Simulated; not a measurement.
Nudged elastic band, with input and output: SiH5OF

- system: SiH5OF
- method: RKS PBE-D4/6-31G*

It belongs to a series of runs on one base structure; here: band between the two ends. Figures and captions count atoms from 1; the log counts them from 0 in places.

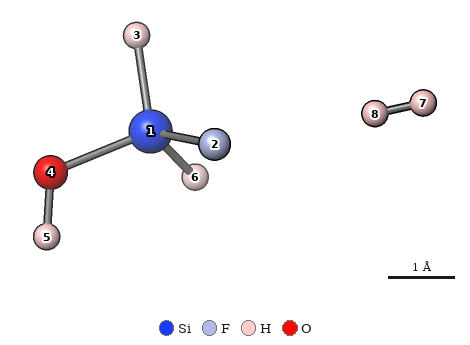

*The input geometry (ball-and-stick view, seen at a tilt; atoms are numbered from 1 in the order of the input).*

Bond lengths as drawn: F–Si 1.63 Å, H–H 0.75 Å, H–O 0.98 Å, H–Si 1.49 to 1.50 Å and O–Si 1.66 Å.

**Input**
```yaml
crystal:
  periodic: [false, false, false]
  atoms:
    - { symbol: Si, position_ang: [-0.189488, 0.371444, -0.462263] }
    - { symbol: F, position_ang: [0.095047, -0.025481, 1.088935] }
    - { symbol: H, position_ang: [1.096253, 0.765617, -1.10416] }
    - { symbol: O, position_ang: [-1.163661, 1.713516, -0.581222] }
    - { symbol: H, position_ang: [-2.10411, 1.56782, -0.365353] }
    - { symbol: H, position_ang: [-0.829137, -0.829289, -1.09466] }
    - { symbol: H, position_ang: [1.60772, -2.662467, 2.18905] }
    - { symbol: H, position_ang: [1.250677, -2.033461, 1.986172] }
basis:
  gaussian: { orbitals: "6-31G*" }
hamiltonian:
  xc: pbe
  dispersion: d4
neb:
  order_check: false
  images: 9
  f_tol: 0.05
  max_iterations: 60
  final_atoms:
    - { symbol: Si, position_ang: [0.38026007, -0.11944083, -0.68900309] }
    - { symbol: F, position_ang: [-1.07526741, -0.65884875, 2.07668815] }
    - { symbol: H, position_ang: [1.25921162, 0.50838455, -1.72203439] }
    - { symbol: O, position_ang: [-0.44619026, 1.12701217, 0.05947886] }
    - { symbol: H, position_ang: [-0.9778081, 0.78538924, 0.81145496] }
    - { symbol: H, position_ang: [-0.50698912, -1.149376, -1.331948] }
    - { symbol: H, position_ang: [1.26626797, -0.87477323, 0.28440896] }
    - { symbol: H, position_ang: [-0.13618378, -0.75064814, 2.16745355] }
  initial_path:
    images:
      - { positions_ang: [[-0.189488, 0.371444, -0.462263], [0.095047, -0.025481, 1.088935], [1.096253, 0.765617, -1.10416], [-1.163661, 1.713516, -0.581222], [-2.10411, 1.56782, -0.365353], [-0.829137, -0.829289, -1.09466], [1.60772, -2.662467, 2.18905], [1.250677, -2.033461, 1.986172]] }
      - { positions_ang: [[-0.15396736, 0.30023568, -0.36781346], [0.09235602, -0.0460003, 1.25963042], [1.14495611, 0.6273822, -0.99115203], [-1.10038313, 1.65290504, -0.54650087], [-2.04559613, 1.49039938, -0.41254273], [-0.80459052, -0.89305865, -0.98191117], [1.47632565, -2.41019914, 1.83432381], [1.15420037, -1.8539652, 1.86246503]] }
      - { positions_ang: [[-0.11844673, 0.22902736, -0.27336392], [0.08966503, -0.06651961, 1.43032583], [1.19365921, 0.48914739, -0.87814405], [-1.03710525, 1.59229409, -0.51177974], [-1.98708227, 1.41297875, -0.45973247], [-0.78004403, -0.9568283, -0.86916234], [1.3449313, -2.15793128, 1.47959762], [1.05772374, -1.6744694, 1.73875806]] }
      - { positions_ang: [[-0.08292609, 0.15781905, -0.17891438], [0.08697405, -0.08703891, 1.60102125], [1.24236232, 0.35091259, -0.76513608], [-0.97382738, 1.53168313, -0.4770586], [-1.9285684, 1.33555813, -0.5069222], [-0.75549755, -1.02059796, -0.75641351], [1.21353694, -1.90566342, 1.12487142], [0.96124711, -1.49497361, 1.61505109]] }
      - { positions_ang: [[-0.04740545, 0.08661073, -0.08446484], [0.08428306, -0.10755822, 1.77171667], [1.29106543, 0.21267779, -0.6521281], [-0.91054951, 1.47107218, -0.44233747], [-1.87005454, 1.25813751, -0.55411193], [-0.73095107, -1.08436761, -0.64366468], [1.08214259, -1.65339557, 0.77014523], [0.86477048, -1.31547781, 1.49134412]] }
      - { positions_ang: [[-0.01188481, 0.01540241, 0.00998471], [0.08159208, -0.12807752, 1.94241209], [1.33976853, 0.07444299, -0.53912013], [-0.84727163, 1.41046122, -0.40761634], [-1.81154067, 1.18071689, -0.60130167], [-0.70640459, -1.14813726, -0.53091585], [0.95074824, -1.40112771, 0.41541904], [0.76829385, -1.13598201, 1.36763715]] }
      - { positions_ang: [[0.06654416, -0.01156624, -0.12981285], [-0.14977982, -0.23423177, 1.9692673], [1.32365715, 0.1612313, -0.77570298], [-0.76705536, 1.35377141, -0.3141973], [-1.64479416, 1.10165136, -0.31875034], [-0.66652149, -1.14838501, -0.69112228], [1.01385219, -1.29585681, 0.38921702], [0.58739833, -1.05891524, 1.52760043]] }
      - { positions_ang: [[0.14497314, -0.03853489, -0.26961041], [-0.38115172, -0.34038601, 1.99612251], [1.30754577, 0.24801961, -1.01228583], [-0.68683909, 1.2970816, -0.22077826], [-1.47804764, 1.02258583, -0.03619902], [-0.6266384, -1.14863276, -0.85132871], [1.07695613, -1.19058592, 0.36301501], [0.4065028, -0.98184847, 1.68756371]] }
      - { positions_ang: [[0.22340212, -0.06550354, -0.40940797], [-0.61252361, -0.44654026, 2.02297773], [1.29143439, 0.33480792, -1.24886869], [-0.60662281, 1.24039179, -0.12735922], [-1.31130113, 0.9435203, 0.24635231], [-0.58675531, -1.14888051, -1.01153514], [1.14006008, -1.08531502, 0.33681299], [0.22560727, -0.90478169, 1.84752699]] }
      - { positions_ang: [[0.3018311, -0.09247219, -0.54920553], [-0.84389551, -0.5526945, 2.04983294], [1.27532301, 0.42159623, -1.48545154], [-0.52640654, 1.18370198, -0.03394018], [-1.14455461, 0.86445477, 0.52890363], [-0.54687222, -1.14912825, -1.17174157], [1.20316403, -0.98004413, 0.31061098], [0.04471175, -0.82771492, 2.00749027]] }
      - { positions_ang: [[0.38026007, -0.11944083, -0.68900309], [-1.07526741, -0.65884875, 2.07668815], [1.25921162, 0.50838455, -1.72203439], [-0.44619026, 1.12701217, 0.05947886], [-0.9778081, 0.78538924, 0.81145496], [-0.50698912, -1.149376, -1.331948], [1.26626797, -0.87477323, 0.28440896], [-0.13618378, -0.75064814, 2.16745355]] }
```

Hardware: 1 thread of AMD EPYC (Zen 5), 32 GiB of memory available, shared host.

Run as:
```bash
dft run input.yaml --threads 1 --pin off --max-ram 2048MiB --backend cpu --events-out ev --progress --plain --runs-dir out
```

**Output**
```
Engine: dft, x86_64-unknown-linux-gnu
Functional definition: PBE
  parameter kappa = 0.804
  parameter beta = 0.06672455060314922
  exchange = pbe_x(kappa = kappa, mu = beta*pi^2/3)
  correlation = pbe_c(beta = beta)
701 factors; their error is unknown
mean field evaluation 1: about -12709.1552 eV, gradient 5.8e1 eV
mean field evaluation 2: about -12683.8643 eV, gradient 1.3e2 eV
mean field evaluation 4: about -12714.7003 eV, gradient 1.1e1 eV
mean field evaluation 8: about -12714.8231 eV, gradient 8.6e-2 eV
mean field -12714.82314088 eV, -467.2611320106 hartree, gradient 6.4e-5 eV, S^2 0.000000; 0 other end points of the search recorded, 0 dependent functions left out
the calculation of the forces begins
reference -12714.82317606 eV, -467.2611333036 hartree; 18, 18 occupied and 41, 41 virtual orbitals, 701 factors
701 factors; their error is unknown
mean field evaluation 16: about -12679.6120 eV, gradient 1.3e2 eV
mean field -12713.42703404 eV, -467.2098260306 hartree, gradient 2.8e-5 eV, S^2 0.000000; 0 other end points of the search recorded, 0 dependent functions left out
[... from here on the field's lines of each further geometry are left out, up to the last ...]
NEB iter   1: max|band force component| = 8.817e0 eV/Å  barrier→ = 3.5173 eV  barrier← = 2.1272 eV  Δτ_max = 0.2000 Å  (258 SCF iters)
NEB iter   2: max|band force component| = 2.545e0 eV/Å  barrier→ = 2.5950 eV  barrier← = 1.2050 eV  Δτ_max = 0.1992 Å  (245 SCF iters)
NEB iter   3: max|band force component| = 1.955e0 eV/Å  barrier→ = 2.4560 eV  barrier← = 1.0660 eV  Δτ_max = 0.1962 Å  (247 SCF iters)
NEB iter   4: max|band force component| = 1.665e0 eV/Å  barrier→ = 2.2642 eV  barrier← = 0.8741 eV  Δτ_max = 0.1975 Å  (246 SCF iters)
NEB iter   5: max|band force component| = 1.721e0 eV/Å  barrier→ = 2.2246 eV  barrier← = 0.8345 eV  Δτ_max = 0.1005 Å  (246 SCF iters)
NEB iter   6: max|band force component| = 1.379e0 eV/Å  barrier→ = 2.2663 eV  barrier← = 0.8762 eV  Δτ_max = 0.1012 Å  (233 SCF iters)
NEB iter   7: max|band force component| = 7.484e-1 eV/Å  barrier→ = 2.3369 eV  barrier← = 0.9469 eV  Δτ_max = 0.0944 Å  (230 SCF iters)
NEB iter   8: max|band force component| = 7.357e-1 eV/Å  barrier→ = 2.3092 eV  barrier← = 0.9192 eV  CI = image 7  Δτ_max = 0.1038 Å  (224 SCF iters)
NEB iter   9: max|band force component| = 9.763e-1 eV/Å  barrier→ = 2.3865 eV  barrier← = 0.9965 eV  CI = image 7  Δτ_max = 0.0502 Å  (217 SCF iters)
NEB iter  10: max|band force component| = 4.935e-1 eV/Å  barrier→ = 2.3764 eV  barrier← = 0.9864 eV  CI = image 7  Δτ_max = 0.0899 Å  (218 SCF iters)
NEB iter  11: max|band force component| = 3.715e-1 eV/Å  barrier→ = 2.3350 eV  barrier← = 0.9450 eV  CI = image 7  Δτ_max = 0.0999 Å  (223 SCF iters)
NEB iter  12: max|band force component| = 3.608e-1 eV/Å  barrier→ = 2.3291 eV  barrier← = 0.9390 eV  CI = image 7  Δτ_max = 0.0998 Å  (225 SCF iters)
NEB iter  13: max|band force component| = 4.680e-1 eV/Å  barrier→ = 2.3380 eV  barrier← = 0.9479 eV  CI = image 7  Δτ_max = 0.0501 Å  (227 SCF iters)
NEB iter  14: max|band force component| = 2.420e-1 eV/Å  barrier→ = 2.3270 eV  barrier← = 0.9370 eV  CI = image 7  Δτ_max = 0.1002 Å  (221 SCF iters)
NEB iter  15: max|band force component| = 6.955e-1 eV/Å  barrier→ = 2.3214 eV  barrier← = 0.9314 eV  CI = image 7  Δτ_max = 0.0508 Å  (226 SCF iters)
NEB iter  16: max|band force component| = 1.084e-1 eV/Å  barrier→ = 2.3186 eV  barrier← = 0.9286 eV  CI = image 7  Δτ_max = 0.0991 Å  (227 SCF iters)
NEB iter  17: max|band force component| = 7.347e-2 eV/Å  barrier→ = 2.3173 eV  barrier← = 0.9273 eV  CI = image 7  Δτ_max = 0.0599 Å  (225 SCF iters)
NEB iter  18: max|band force component| = 1.490e-1 eV/Å  barrier→ = 2.3167 eV  barrier← = 0.9267 eV  CI = image 7  Δτ_max = 0.0300 Å  (230 SCF iters)
NEB iter  19: max|band force component| = 6.063e-2 eV/Å  barrier→ = 2.3165 eV  barrier← = 0.9264 eV  CI = image 7  Δτ_max = 0.0353 Å  (215 SCF iters)
the calculation of the forces begins
reference -12713.39002989 eV, -467.2084661532 hartree; 18, 18 occupied and 41, 41 virtual orbitals, 701 factors
701 factors; their error is unknown
mean field evaluation 1504: about -12712.4915 eV, gradient 2.2e-5 eV
mean field -12712.49149690 eV, -467.1754456748 hartree, gradient 2.2e-5 eV, S^2 0.000000; 1 other end points of the search recorded, 0 dependent functions left out
the calculation of the forces begins
reference -12712.49152769 eV, -467.1754468063 hartree; 18, 18 occupied and 41, 41 virtual orbitals, 701 factors
NEB iter  20: max|band force component| = 4.701e-2 eV/Å  barrier→ = 2.3163 eV  barrier← = 0.9262 eV  CI = image 7  Δτ_max = 0.0000 Å  (429 SCF iters)
```

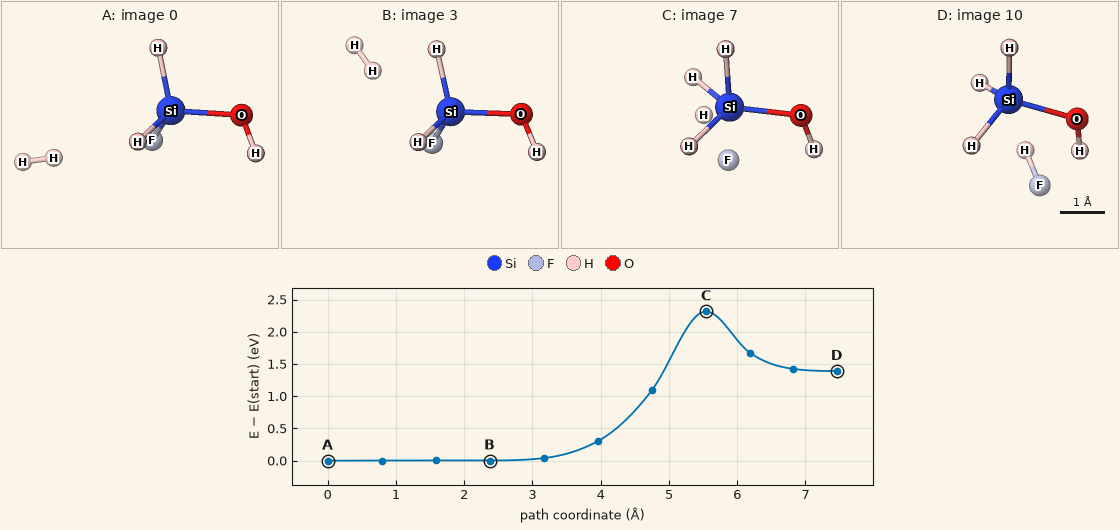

*Images of the last band (counted from 0; ball-and-stick, seen at a tilt) above the energy along the path; the line is a cubic interpolation that uses the forces.*

The highest image is number 7, 2.316 eV above the start and 0.926 eV above the end (the climbing image); the end lies 1.390 eV above the start. The path is 7.46 Å long. The band converged in 20 iterations.

```
Total energy: -12712.59582383 eV, -467.1792796188 hartree
Atom 0 at     0.091532    -0.219946    -0.275916 Å, force    -0.008969    -0.005038     0.007122 eV/Å
Atom 1 at    -0.728554    -0.622459     1.494787 Å, force     0.012062     0.001630    -0.002223 eV/Å
Atom 2 at     1.241087     0.112562    -1.183271 Å, force     0.002828    -0.001264     0.000209 eV/Å
Atom 3 at    -0.612502     1.292292    -0.205393 Å, force     0.005330     0.035077    -0.024294 eV/Å
Atom 4 at    -1.336972     1.334988     0.449044 Å, force     0.000933    -0.029789     0.013745 eV/Å
Atom 5 at    -0.607974    -1.403405    -0.860410 Å, force    -0.002201     0.000229    -0.002229 eV/Å
Atom 6 at     1.263395    -0.794586     0.826454 Å, force     0.001591    -0.000289    -0.000629 eV/Å
Atom 7 at     0.453289    -0.831747     1.411204 Å, force    -0.011574    -0.000557     0.008300 eV/Å
Dipole moment:    -0.028662    -0.117449     0.149783 e Å
this run last wrote the band of iteration 20 to [file]
```

**The last band as extended XYZ (Å, eV, eV/Å)**
```
8
Properties=species:S:1:pos:R:3:forces:R:3 image=0 energy=-12714.91207
Si   -0.1895    0.3714   -0.4623    0.0000   0.0008   0.0035
F     0.0950   -0.0255    1.0889   -0.0031   0.0020  -0.0048
H     1.0963    0.7656   -1.1042   -0.0032  -0.0002  -0.0002
O    -1.1637    1.7135   -0.5812    0.0019   0.0001  -0.0020
H    -2.1041    1.5678   -0.3654    0.0033  -0.0037   0.0033
H    -0.8291   -0.8293   -1.0947    0.0010   0.0015  -0.0009
H     1.6077   -2.6625    2.1890   -0.0045   0.0072  -0.0008
H     1.2507   -2.0335    1.9862    0.0045  -0.0077   0.0018
8
Properties=species:S:1:pos:R:3:forces:R:3 image=1 energy=-12714.90960
Si   -0.2281    0.3065   -0.3061    0.0015   0.0017  -0.0010
F    -0.1481    0.0746    1.3011    0.0001  -0.0005  -0.0020
H     1.1474    0.5315   -0.8330   -0.0006   0.0015  -0.0020
O    -1.0669    1.6923   -0.6820   -0.0016  -0.0038   0.0012
H    -2.0332    1.6401   -0.5564    0.0002   0.0025   0.0013
H    -0.8965   -0.9099   -0.8754    0.0004   0.0004  -0.0011
H     1.7153   -2.5369    1.7912   -0.0002  -0.0008   0.0031
H     1.2734   -1.9304    1.8170    0.0003  -0.0010   0.0005
8
Properties=species:S:1:pos:R:3:forces:R:3 image=2 energy=-12714.90808
Si   -0.3495    0.1903   -0.2734    0.0050   0.0060  -0.0103
F    -0.4129   -0.1272    1.3195   -0.0057   0.0047  -0.0011
H     1.0755    0.1881   -0.7080   -0.0016   0.0020  -0.0055
O    -0.9047    1.7201   -0.6180   -0.0039  -0.0162   0.0070
H    -1.8717    1.8357   -0.5547    0.0045   0.0048   0.0053
H    -1.1836   -0.8590   -0.9474    0.0007   0.0003  -0.0007
H     1.9865   -2.2846    1.6750    0.0000  -0.0007   0.0051
H     1.4236   -1.7957    1.7635    0.0010  -0.0008   0.0002
8
Properties=species:S:1:pos:R:3:forces:R:3 image=3 energy=-12714.90932
Si   -0.4620    0.0587   -0.3027   -0.0028   0.0085  -0.0032
F    -0.5747   -0.3954    1.2544   -0.0045   0.0064  -0.0038
H     0.9444   -0.1273   -0.7567   -0.0023   0.0015  -0.0074
O    -0.7670    1.6826   -0.4927    0.0028  -0.0049   0.0008
H    -1.6990    1.9525   -0.3883    0.0031  -0.0080   0.0072
H    -1.4490   -0.7815   -1.0578   -0.0019   0.0004  -0.0019
H     2.2128   -1.9420    1.6720    0.0059  -0.0016   0.0090
H     1.5577   -1.5799    1.7283   -0.0003  -0.0024  -0.0006
8
Properties=species:S:1:pos:R:3:forces:R:3 image=4 energy=-12714.87214
Si   -0.4422   -0.0849   -0.3243   -0.0336   0.0198   0.0260
F    -0.6949   -0.5744    1.2075    0.0075  -0.0283  -0.0174
H     0.9785   -0.2871   -0.7245   -0.0195  -0.0086   0.0060
O    -0.6798    1.5568   -0.4331    0.0133   0.0296  -0.0126
H    -1.5295    1.8870   -0.0853   -0.0406  -0.0034  -0.0488
H    -1.3855   -0.8954   -1.1608   -0.0423   0.0451  -0.0237
H     2.1110   -1.4528    1.4940    0.0674  -0.0312   0.0575
H     1.4058   -1.2813    1.6830    0.0479  -0.0230   0.0130
8
Properties=species:S:1:pos:R:3:forces:R:3 image=5 energy=-12714.60933
Si   -0.3303   -0.1489   -0.3201   -0.1083   0.0460  -0.0778
F    -0.7271   -0.4921    1.2280    0.0484  -0.0464  -0.0352
H     1.1063   -0.2071   -0.7306   -0.0509  -0.0558   0.1622
O    -0.7296    1.4580   -0.4878   -0.0918   0.0293  -0.0910
H    -1.4020    1.7134    0.1730   -0.1234   0.1205  -0.1072
H    -1.0917   -1.1733   -1.0994   -0.1712   0.1301  -0.1459
H     1.7867   -1.1675    1.2499    0.2595  -0.1203   0.1760
H     1.1509   -1.1147    1.6434    0.2378  -0.1034   0.1189
8
Properties=species:S:1:pos:R:3:forces:R:3 image=6 energy=-12713.81918
Si   -0.1655   -0.1975   -0.2592   -0.4727   0.0731   0.0001
F    -0.7998   -0.5059    1.2702   -0.0867   0.1214  -0.4133
H     1.1971   -0.0355   -0.9070   -0.1140  -0.1450   0.5206
O    -0.6718    1.3866   -0.3447   -0.2283   0.1406  -0.1958
H    -1.3612    1.4939    0.3421   -0.1420   0.2135  -0.1401
H    -0.7772   -1.3607   -0.9675   -0.2448   0.0822  -0.2421
H     1.4786   -0.9485    1.0363    0.4627  -0.2254   0.3567
H     0.8631   -0.9647    1.4862    0.8258  -0.2603   0.1138
8
Properties=species:S:1:pos:R:3:forces:R:3 image=7 energy=-12712.59579
Si    0.0915   -0.2199   -0.2759   -0.0090  -0.0050   0.0071
F    -0.7286   -0.6225    1.4948    0.0121   0.0016  -0.0022
H     1.2411    0.1126   -1.1833    0.0028  -0.0013   0.0002
O    -0.6125    1.2923   -0.2054    0.0053   0.0351  -0.0243
H    -1.3370    1.3350    0.4490    0.0009  -0.0298   0.0137
H    -0.6080   -1.4034   -0.8604   -0.0022   0.0002  -0.0022
H     1.2634   -0.7946    0.8265    0.0016  -0.0003  -0.0006
H     0.4533   -0.8317    1.4112   -0.0116  -0.0006   0.0083
8
Properties=species:S:1:pos:R:3:forces:R:3 image=8 energy=-12713.23386
Si    0.2543   -0.1695   -0.4350    0.2239   0.0208  -0.1934
F    -0.7696   -0.7434    1.7634   -0.1059  -0.0943   0.3587
H     1.2630    0.2170   -1.4488    0.0545   0.0801  -0.3295
O    -0.5550    1.2602   -0.1310    0.0886  -0.0198  -0.0001
H    -1.2596    1.2012    0.5424    0.0814  -0.1690   0.0571
H    -0.5770   -1.3283   -0.8990    0.0561   0.0581  -0.0078
H     1.2217   -0.7069    0.6528   -0.0596   0.1251  -0.1728
H     0.1854   -0.8626    1.6117   -0.3391  -0.0010   0.2878
8
Properties=species:S:1:pos:R:3:forces:R:3 image=9 energy=-12713.48832
Si    0.3314   -0.1268   -0.5869    0.0267  -0.0196  -0.0301
F    -0.9349   -0.7139    1.9707   -0.0486   0.0215   0.0551
H     1.2609    0.3505   -1.6510    0.0035   0.0207  -0.0488
O    -0.5011    1.2139   -0.0431    0.0049   0.0293  -0.0116
H    -1.0621    0.9900    0.7281    0.0284  -0.0793   0.0392
H    -0.5353   -1.2418   -1.0959    0.0189   0.0067  -0.0324
H     1.2078   -0.7422    0.5016   -0.0014   0.0056  -0.0297
H    -0.0034   -0.8620    1.8331   -0.0323   0.0151   0.0585
8
Properties=species:S:1:pos:R:3:forces:R:3 image=10 energy=-12713.52202
Si    0.3803   -0.1194   -0.6890   -0.0011   0.0022  -0.0155
F    -1.0753   -0.6588    2.0767   -0.0031   0.0012  -0.0010
H     1.2592    0.5084   -1.7220   -0.0011   0.0003  -0.0031
O    -0.4462    1.1270    0.0595    0.0070  -0.0061   0.0023
H    -0.9778    0.7854    0.8115   -0.0003  -0.0040   0.0076
H    -0.5070   -1.1494   -1.3319    0.0021   0.0011   0.0017
H     1.2663   -0.8748    0.2844   -0.0026   0.0033   0.0070
H    -0.1362   -0.7506    2.1675   -0.0010   0.0020   0.0010
```

**Summary**

```csv
quantity,value
outcome,converged
"highest image above the start",2.316 eV
"highest image above the end",0.926 eV
wall time,2.1 min
peak memory,0.12 GiB
```

**Remarks**

Whether the highest image is a saddle point, and of what order, was not checked.
